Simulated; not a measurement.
**B5O: what a guessed cell relaxes into**

The task: take a trial cell of B5O to zero force and stress.

Method: DFT PBE, scalar-relativistic, plane waves, PAW.

### Step 1. The system as given

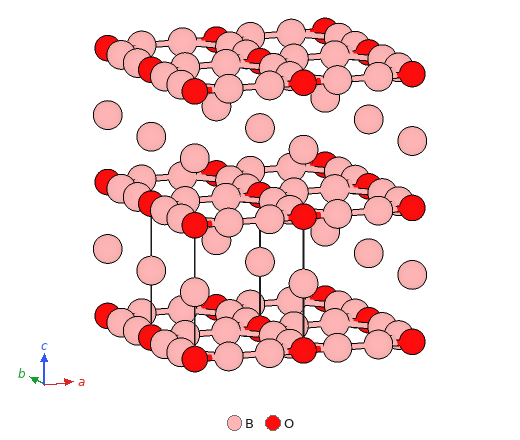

The starting structure, seen slightly off an axis (boron pink, oxygen red). 2×2×2 cells are drawn. Atoms on the faces are drawn again on the opposite ones.

Structure file:

```cif
data_structure
_symmetry_space_group_name_H-M 'P 1'
_symmetry_Int_Tables_number 1
_cell_length_a 3.4517
_cell_length_b 3.4517
_cell_length_c 4.0250
_cell_angle_alpha 90.000
_cell_angle_beta 90.000
_cell_angle_gamma 90.000
_cell_volume 47.95
loop_
_atom_site_label
_atom_site_type_symbol
_atom_site_fract_x
_atom_site_fract_y
_atom_site_fract_z
_atom_site_occupancy
B1 B 0.68819 0.00000 0.00000 1
B2 B 0.31181 0.00000 0.00000 1
B3 B 0.00000 0.68819 0.00000 1
B4 B 0.00000 0.31181 0.00000 1
B5 B 0.00000 0.00000 0.50000 1
O1 O 0.00000 0.00000 0.00000 1
```

Recipe of the guess: random cell by space group and Wyckoff sites (P4/mmm, No. 123). The dimensions are guesses.

### Step 2. A first look at the guess

input.yaml reads:

```yaml
crystal:
  lattice:
    - [3.45167639, 0.0, 0.0]
    - [0.0, 3.45167639, 0.0]
    - [0.0, 0.0, 4.02496928]
  atoms:
    - { symbol: B, position: [0.68819093, 0.0, 0.0] }
    - { symbol: B, position: [0.31180907, 0.0, 0.0] }
    - { symbol: B, position: [0.0, 0.68819093, 0.0] }
    - { symbol: B, position: [0.0, 0.31180907, 0.0] }
    - { symbol: B, position: [0.0, 0.0, 0.5] }
    - { symbol: O, position: [0.0, 0.0, 0.0] }
basis:
  ecutwfc: 420
kpoints:
  mp_grid: { grid: [6, 6, 4] }
hamiltonian:
  xc: pbe
scf:
  occupations: { method: gaussian, width: 0.1 }
  lower_state_search: "off"
output:
  forces: true
  stress: true
  eigenvalues: true
```

On the command line:

```sh
$ dft run input.yaml --threads 1 --pin off --max-ram 2048MiB --backend cpu --events-out ev --progress --plain --runs-dir out
```

Standard output (excerpt; [...] marks lines left out):

```text
[...]
SCF converged after 9 iterations
Free energy (F): -1309.109366 eV
[...]
E sigma→0 (E₀):  -1309.101136 eV
Entropy (-TS):   -0.016458 eV (-2.743 meV/atom)
Fermi energy:    8.683893 eV
[...]
--- Forces (eV/Å), atoms counted from 1 ---
  atom   1  B    -23.19169722     0.00000000    -0.00000000
  atom   2  B     23.19169722     0.00000000     0.00000000
  atom   3  B     -0.00000000   -23.19169722    -0.00000000
  atom   4  B      0.00000000    23.19169722     0.00000000
  atom   5  B      0.00000000     0.00000000     0.00000000
  atom   6  O     -0.00000000     0.00000000     0.00000000
[...]
--- Stress (GPa, compression-positive) ---
      313.177114      -0.000000      -0.000000
       -0.000000     313.177114      -0.000000
       -0.000000      -0.000000      27.950721
  P = ⅓ Tr σ = 218.1016 GPa (2181.016 kbar)
--- Band table (eV; the first three rows and the last of 30) ---
  k-point 0: bands = ["-27.8729", "-14.4836", "-14.4836", "-10.1455", "-3.9722", "1.3633", "3.4103", "5.0938", "7.1520", "7.1520", "7.4093", "10.2909", "10.5961", "10.5961", "11.0624", "11.0624", "13.9291"]
[...]
```

Wall time 1.4 s (1 thread of Intel Xeon Platinum 8375C at 2.90GHz (Ice Lake), shared host); peak memory 0.36 GiB.

Read-out: pressure 218.1 GPa, largest force 23.19 eV/Å, gap on this mesh none (metal). A guess like this is first relaxed loosely on the coarse mesh.

### Step 3. Spin check on a coarse mesh

input.yaml: that of step 2 with these lines changed.

```diff
@@ -11,3 +11,3 @@
     - { symbol: B, position: [0.0, 0.0, 0.5] }
-    - { symbol: O, position: [0.0, 0.0, 0.0] }
+    - { symbol: O, position: [0.0, 0.0, 0.0], spin: 1.0 }
 basis:
@@ -25 +25,4 @@
   eigenvalues: true
+  populations: true
+magnetization:
+  spin_polarized: true
```

On the command line:

```sh
$ dft run input.yaml --threads 1 --pin off --max-ram 2048MiB --backend cpu --events-out ev --progress --plain --runs-dir out
```

Standard output (excerpt; [...] marks lines left out):

```text
[...]
SCF converged after 18 iterations
Magnetization: 0.1348 μB (10.5674 up, 10.4326 down)
Absolute magnetization: 0.1348 μB (∫|ρ↑−ρ↓|, with the PAW one-centre terms)
Spin contamination: 0.0078 ħ² per cell (⟨S²⟩ above its minimum at these occupations)
[...]
--- Löwdin populations: 6 sites ---
  site symbol       q [e]    m [muB]
     0      B      2.9420     0.0069
     1      B      2.9420     0.0069
     2      B      2.9420     0.0069
     3      B      2.9420     0.0069
     4      B      3.0118     0.0955
     5      O      5.8931     0.0095
  spilling = 0.015584 (of n_electrons = 21.000000)
```

Wall time 4.5 s (1 thread of Intel Xeon Platinum 8375C at 2.90GHz (Ice Lake), shared host); peak memory 0.38 GiB.

By site:

```
atom  moment in the atom's sphere (μB)  Löwdin electrons
  B1                              0.00              2.94
  B2                              0.00              2.94
  B3                              0.00              2.94
  B4                              0.00              2.94
  B5                              0.05              3.01
  O6                              0.01              5.89
```

The Löwdin counts miss 0.33 of the 21 electrons, which the atomic orbitals do not span, so they are no charges.

The same cell is solved with trial moments on O. The largest site moment that stays is 0.05 μB and the cell's total 0.13 μB. The workflow keeps spin only above 0.25 μB on a site, so the next run goes without spin.

(Continued in part 2 of 3.)
